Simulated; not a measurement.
# Run report: WH₂BrClF₄, geometry relaxation (part 1 of 2)

- system: WH₂BrClF₄
- method: RHF/def2-SVP

The input holds or restrains some coordinates. It belongs to a series of runs on one base structure; here: pulled along the bonds that form and break, towards end A. Figures and captions count atoms from 1; the log counts them from 0 in places.

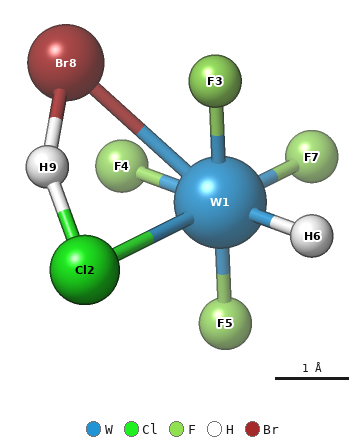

**Figure 1.** The starting structure (ball-and-stick view, seen at a tilt; atoms are numbered from 1 in the order of the input). Sticks mark near contacts. Bond lengths as drawn: Br–H 1.80 Å, Br–W 2.87 Å, Cl–H 1.61 Å, Cl–W 2.74 Å, F–W 1.85 Å and H–W 1.72 Å.

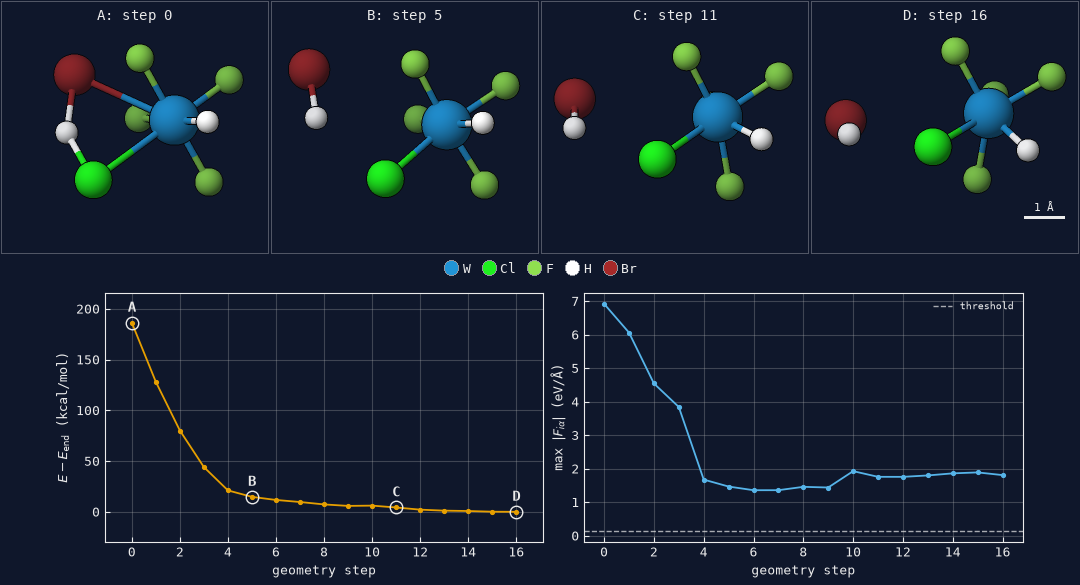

**Figure 2.** Frames of the restrained relaxation (ball-and-stick view, seen at a tilt) above the curves, on which the letters mark them (the first geometry is step 0 here and step 1 in the log).

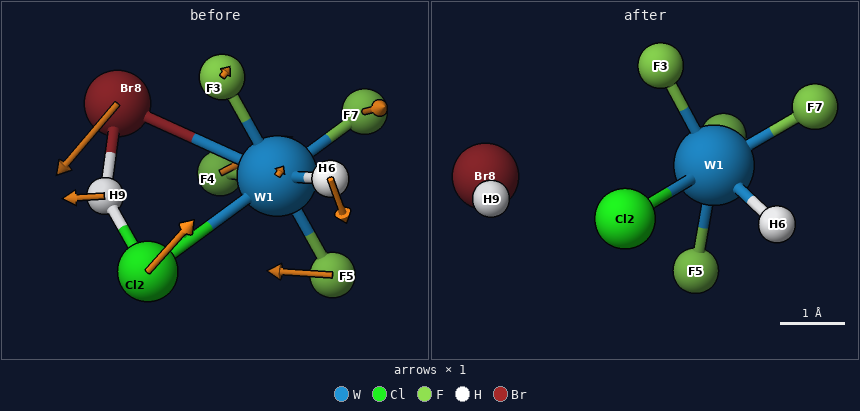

**Figure 3.** Before (left) and after (right) the restrained relaxation, at one scale (ball-and-stick view, seen at a tilt). The orange arrows give the displacements, at true length. Over 16 geometry steps the energy falls by 186.3 kcal/mol. The largest force component goes from 6.9 to 1.8 eV/Å. The atom that moves furthest after the best rigid fit is Br8 (1.55 Å). Largest moves by element: Br 1.55 Å, F 1.30 Å, Cl 1.27 Å, H 0.96 Å, W 0.20 Å. Distances before and after: Cl2–H9 1.607 → 2.579 Å, W1–Br8 2.870 → 3.772 Å, W1–Cl2 2.740 → 2.374 Å, Br8–H9 1.799 → 1.489 Å. Bonds break: W1–Br8 (2.87 → 3.77 Å). Among the angles that change: Cl2–W1–F4 90.0° → 146.9°, Cl2–W1–F7 180.0° → 127.6°, F4–W1–H6 180.0° → 130.3°. (Atoms are counted from 1 in the order of the input.)

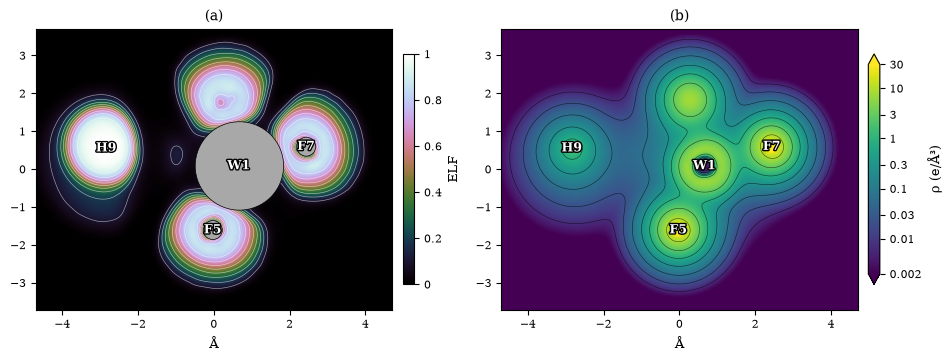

**Figure 4.** (a) electron localisation function; (b) total electron density on the plane of atoms F5, W1 and F7. Grey discs, where drawn, cover atomic cores. Atoms in the plane: W, F and H.

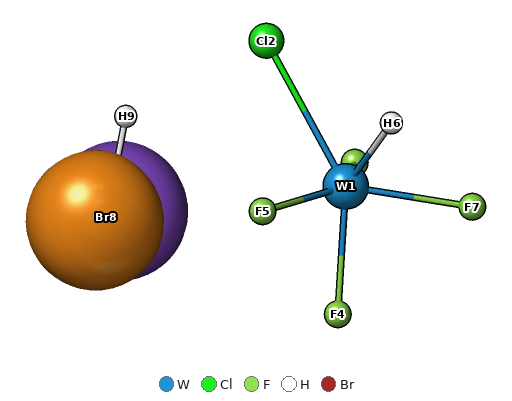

**Figure 5.** The HOMO at ±0.2 Å⁻³ᐟ² (orange and purple are the two phases), seen at a tilt. Its energy is −12.04 eV.

The input and output of the run follow.

### The input
```yaml
crystal:
  periodic: [false, false, false]
  atoms:
    - { symbol: W, position_ang: [0.0, 0.0, 0.0] }
    - { symbol: Cl, position_ang: [0.0, 0.0, 2.74] }
    - { symbol: F, position_ang: [1.85, 0.0, 0.0] }
    - { symbol: F, position_ang: [0.0, 1.85, 0.0] }
    - { symbol: F, position_ang: [-1.85, 0.0, 0.0] }
    - { symbol: H, position_ang: [0.0, -1.72, 0.0] }
    - { symbol: F, position_ang: [0.0, 0.0, -1.85] }
    - { symbol: Br, position_ang: [1.8861, 1.9648, 0.905] }
    - { symbol: H, position_ang: [1.0602, 1.1044, 2.2512] }
basis:
  gaussian: { orbitals: def2-SVP }
hamiltonian:
  xc: hf
relax:
  f_tol: 0.15
  max_steps: 25
  restrain:
    - { distance: [0, 7], at: 3.77, k: 30.0 }
    - { distance: [8, 1], at: 2.57, k: 30.0 }
    - { distance: [0, 1], at: 2.39, k: 30.0 }
    - { distance: [8, 7], at: 1.55, k: 30.0 }
output:
  orbitals: {}
```

Launch command:
```bash
dft run input.yaml --threads 4 --pin off --max-ram 5120MiB --backend cpu --events-out ev --progress --plain --runs-dir out
```

### What the program printed
```
The last accepted step is kept in [file] (removed where the run ends without a failure and the disk answers)
Engine: dft, aarch64-unknown-linux-gnu
Functional definition: HF
  exchange = exact_x
  correlation = 0
1513 factors; integrals over basis functions are off by at most 3.9e-4 eV
mean field evaluation 1: about -95124.4810 eV, gradient 7.7e1 eV
mean field evaluation 2: about -95124.7325 eV, gradient 7.7e1 eV
mean field evaluation 4: about -95134.7333 eV, gradient 3.5e1 eV
mean field evaluation 8: about -95137.7081 eV, gradient 1.2e0 eV
mean field evaluation 16: about -95137.8245 eV, gradient 1.9e-1 eV
mean field evaluation 32: about -95136.7101 eV, gradient 3.3e0 eV
mean field evaluation 64: about -95127.2696 eV, gradient 5.7e1 eV
mean field evaluation 96: about -95133.3711 eV, gradient 4.9e0 eV
mean field evaluation 128: about -95137.7439 eV, gradient 1.9e0 eV
mean field -95137.82816333 eV, -3496.2506982662 hartree, gradient 2.3e-5 eV, S^2 0.000000; 0 other end points of the search recorded, 0 dependent functions left out
the calculation of the forces begins
reference -95137.82816333 eV, -3496.2506982662 hartree; 52, 52 occupied and 96, 96 virtual orbitals, 1513 factors
relax step   1: F+E_penalty+E_count = -95137.82816333 eV  Δ(F+E_penalty+E_count) = +0.000e0 eV  max|allowed force component| = 6.919e0 eV/Å  E_restraint = 28.82292372 eV  max|allowed force component, restraints' pulls added| = 2.366e1 eV/Å  Δτ_max = 0.0000 Å  (201 SCF iters, accepted)
  distance W 0 - Br 7 = 2.8700 Å
  distance H 8 - Cl 1 = 1.6071 Å
  distance W 0 - Cl 1 = 2.7400 Å
  distance H 8 - Br 7 = 1.7985 Å
these checks for a lower state are left out or cut short: starts, cluster_reference, orbital_swaps, neighbouring_geometries, increment
1513 factors; integrals over basis functions are off by at most 4.9e-4 eV
mean field -95140.35605429 eV, -3496.3435965455 hartree, gradient 2.4e-5 eV, S^2 0.000000; 0 other end points of the search recorded, 0 dependent functions left out
[... from here on the field's lines of each further geometry are left out, up to the last ...]
relax step   2: F+E_penalty+E_count = -95140.35605429 eV  Δ(F+E_penalty+E_count) = -2.528e0 eV  max|allowed force component| = 6.061e0 eV/Å  E_restraint = 14.34840660 eV  max|allowed force component, restraints' pulls added| = 1.867e1 eV/Å  Δτ_max = 0.1950 Å  (68 SCF iters, accepted)
relax step   3: F+E_penalty+E_count = -95142.43356928 eV  Δ(F+E_penalty+E_count) = -2.078e0 eV  max|allowed force component| = 4.543e0 eV/Å  E_restraint = 5.04421857 eV  max|allowed force component, restraints' pulls added| = 9.746e0 eV/Å  Δτ_max = 0.1948 Å  (51 SCF iters, accepted)
relax step   4: F+E_penalty+E_count = -95143.99645971 eV  Δ(F+E_penalty+E_count) = -1.563e0 eV  max|allowed force component| = 3.842e0 eV/Å  E_restraint = 0.80034144 eV  max|allowed force component, restraints' pulls added| = 4.973e0 eV/Å  Δτ_max = 0.1959 Å  (49 SCF iters, accepted)
relax step   5: F+E_penalty+E_count = -95144.99153642 eV  Δ(F+E_penalty+E_count) = -9.951e-1 eV  max|allowed force component| = 1.676e0 eV/Å  E_restraint = 0.09049178 eV  max|allowed force component, restraints' pulls added| = 1.254e0 eV/Å  Δτ_max = 0.1965 Å  (51 SCF iters, accepted)
relax step   6: F+E_penalty+E_count = -95145.26753542 eV  Δ(F+E_penalty+E_count) = -2.760e-1 eV  max|allowed force component| = 1.468e0 eV/Å  E_restraint = 0.11306049 eV  max|allowed force component, restraints' pulls added| = 5.193e-1 eV/Å  Δτ_max = 0.1945 Å  (54 SCF iters, accepted)
relax step   7: F+E_penalty+E_count = -95145.39932046 eV  Δ(F+E_penalty+E_count) = -1.318e-1 eV  max|allowed force component| = 1.359e0 eV/Å  E_restraint = 0.11329178 eV  max|allowed force component, restraints' pulls added| = 5.205e-1 eV/Å  Δτ_max = 0.1947 Å  (48 SCF iters, accepted)
relax step   8: F+E_penalty+E_count = -95145.48692324 eV  Δ(F+E_penalty+E_count) = -8.760e-2 eV  max|allowed force component| = 1.360e0 eV/Å  E_restraint = 0.08745253 eV  max|allowed force component, restraints' pulls added| = 1.019e0 eV/Å  Δτ_max = 0.1933 Å  (47 SCF iters, accepted)
relax step   9: F+E_penalty+E_count = -95145.59000454 eV  Δ(F+E_penalty+E_count) = -1.031e-1 eV  max|allowed force component| = 1.460e0 eV/Å  E_restraint = 0.07509295 eV  max|allowed force component, restraints' pulls added| = 7.951e-1 eV/Å  Δτ_max = 0.1998 Å  (49 SCF iters, accepted)
relax step  10: F+E_penalty+E_count = -95145.65303832 eV  Δ(F+E_penalty+E_count) = -6.303e-2 eV  max|allowed force component| = 1.440e0 eV/Å  E_restraint = 0.06228746 eV  max|allowed force component, restraints' pulls added| = 2.141e-1 eV/Å  Δτ_max = 0.2000 Å  (46 SCF iters, accepted)
relax step  11: F+E_penalty+E_count = -95145.64138281 eV  Δ(F+E_penalty+E_count) = +1.166e-2 eV  max|allowed force component| = 1.928e0 eV/Å  E_restraint = 0.02784162 eV  max|allowed force component, restraints' pulls added| = 1.220e0 eV/Å  Δτ_max = 0.1965 Å  (50 SCF iters, accepted)
relax step  12: F+E_penalty+E_count = -95145.72089055 eV  Δ(F+E_penalty+E_count) = -7.951e-2 eV  max|allowed force component| = 1.758e0 eV/Å  E_restraint = 0.04944512 eV  max|allowed force component, restraints' pulls added| = 6.398e-1 eV/Å  Δτ_max = 0.0863 Å  (46 SCF iters, accepted)
relax step  13: F+E_penalty+E_count = -95145.81344827 eV  Δ(F+E_penalty+E_count) = -9.256e-2 eV  max|allowed force component| = 1.757e0 eV/Å  E_restraint = 0.05610786 eV  max|allowed force component, restraints' pulls added| = 3.169e-1 eV/Å  Δτ_max = 0.1999 Å  (44 SCF iters, accepted)
relax step  14: F+E_penalty+E_count = -95145.85570218 eV  Δ(F+E_penalty+E_count) = -4.225e-2 eV  max|allowed force component| = 1.800e0 eV/Å  E_restraint = 0.05512777 eV  max|allowed force component, restraints' pulls added| = 4.050e-1 eV/Å  Δτ_max = 0.1957 Å  (46 SCF iters, accepted)
relax step  15: F+E_penalty+E_count = -95145.87115482 eV  Δ(F+E_penalty+E_count) = -1.545e-2 eV  max|allowed force component| = 1.862e0 eV/Å  E_restraint = 0.05234898 eV  max|allowed force component, restraints' pulls added| = 6.898e-1 eV/Å  Δτ_max = 0.1942 Å  (45 SCF iters, accepted)
relax step  16: F+E_penalty+E_count = -95145.90090322 eV  Δ(F+E_penalty+E_count) = -2.975e-2 eV  max|allowed force component| = 1.890e0 eV/Å  E_restraint = 0.06183235 eV  max|allowed force component, restraints' pulls added| = 3.424e-1 eV/Å  Δτ_max = 0.2000 Å  (45 SCF iters, accepted)
the calculation of the forces begins
reference -95145.90635644 eV, -3496.5475663876 hartree; 52, 52 occupied and 96, 96 virtual orbitals, 1519 factors
relax step  17: F+E_penalty+E_count = -95145.90635644 eV  Δ(F+E_penalty+E_count) = -5.453e-3 eV  max|allowed force component| = 1.810e0 eV/Å  E_restraint = 0.05998302 eV  max|allowed force component, restraints' pulls added| = 8.531e-2 eV/Å  Δτ_max = 0.1690 Å  (44 SCF iters, accepted)
  distance W 0 - Br 7 = 3.7717 Å
  distance H 8 - Cl 1 = 2.5786 Å
  distance W 0 - Cl 1 = 2.3742 Å
  distance H 8 - Br 7 = 1.4894 Å
1519 factors; integrals over basis functions are off by at most 6.2e-4 eV
mean field evaluation 288: about -95145.4835 eV, gradient 4.8e-3 eV
mean field -95145.90635644 eV, -3496.5475663876 hartree, gradient 2.2e-5 eV, S^2 0.000000; 1 other end points of the search recorded, 0 dependent functions left out
the calculation of the forces begins
reference -95145.90635644 eV, -3496.5475663876 hartree; 52, 52 occupied and 96, 96 virtual orbitals, 1519 factors
Total energy: -95145.90635644 eV, -3496.5475663876 hartree
Atom 0 at     0.037726    -0.015466    -0.166057 Å, force     0.037112    -0.292664     0.372388 eV/Å
Atom 1 at     0.559586    -0.873451     1.985319 Å, force    -0.176716    -0.046657    -0.486587 eV/Å
Atom 2 at     1.868129    -0.064185    -0.300969 Å, force    -0.034092     0.025279    -0.000372 eV/Å
Atom 3 at    -0.157516     1.479994    -1.228242 Å, force     0.014312     0.006018     0.009886 eV/Å
Atom 4 at    -1.349541     0.786356     0.721648 Å, force    -0.045863     0.078021     0.021346 eV/Å
Atom 5 at    -0.964219    -1.312615     0.047697 Å, force     0.081815     0.015041    -0.012459 eV/Å
Atom 6 at     0.003584    -0.927530    -1.758927 Å, force     0.016522     0.000105     0.014265 eV/Å
Atom 7 at     1.441002     2.718409     2.020769 Å, force     0.114830    -1.595022     0.868163 eV/Å
Atom 8 at     1.507549     1.407688     2.724963 Å, force    -0.007919     1.809878    -0.786629 eV/Å
Dipole moment:    -0.117729    -0.273899     0.177266 e Å
```

Run time: the run behind this (9 atoms in its input) took 41 s of wall time on 4 threads of Arm Neoverse V2, with a peak memory of 0.51 GiB. The host was shared with other jobs. The program was a development build.
